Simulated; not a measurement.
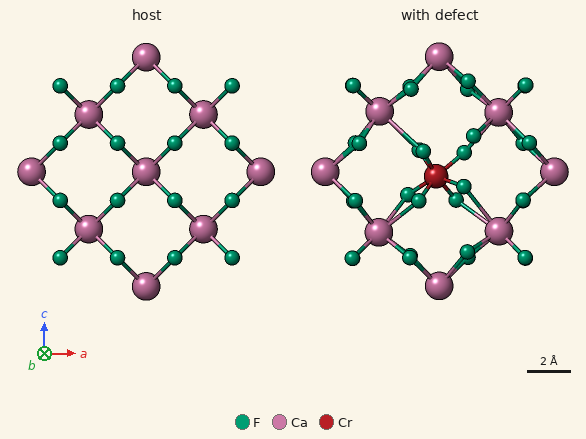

Left: perfect CaF₂. Right: the same region with one point defect, after relaxing the atoms in a supercell of 96 sites. A ball-and-stick model of the atoms within 6.0 Å of one point, in a slice 5.0 Å thick across the line of sight, seen along the b axis.

Theory: DFT, PBEsol, PAW, plane waves. Settings: plane-wave cutoff 420 eV; k-point mesh 1 × 1 × 1; mesh shifted by (0.25, 0.25, 0.25); no spin polarisation. Fermi-Dirac smearing of 0.01 eV. A uniform background neutralises the charged cell. The axes drawn are those of the host's conventional cell.

### Which defect is it?

A calcium atom is replaced by chromium.

The charge state of the cell is +4.

### How does the lattice respond?

In the host the Ca atom has 8 F at 2.35 Å; the Cr atom ends with 7 F at 1.77 to 1.88 Å. Of the host's atoms, a fluorine atom moves furthest from its site, by 0.82 Å. The Cr atom itself moves 0.33 Å from where it was put.

Limits of the set-up: an element that often carries a moment was run without spin polarisation; the cell is charged, on a uniform background, and energies carry no finite-size correction.

The PBEsol relaxation behind this (96 atoms in its input) took 22 s of wall time on one NVIDIA GB200 GPU, with 8 threads of Arm Neoverse V2. Launch command: `dft run in.yaml --threads 8 --pin off --max-ram 118750MiB --runs-dir r --events-out ev --progress --plain --backend cuda --devices 0, --max-vram 170GiB`. The machine was shared, so the time is rough. The program was a development build.
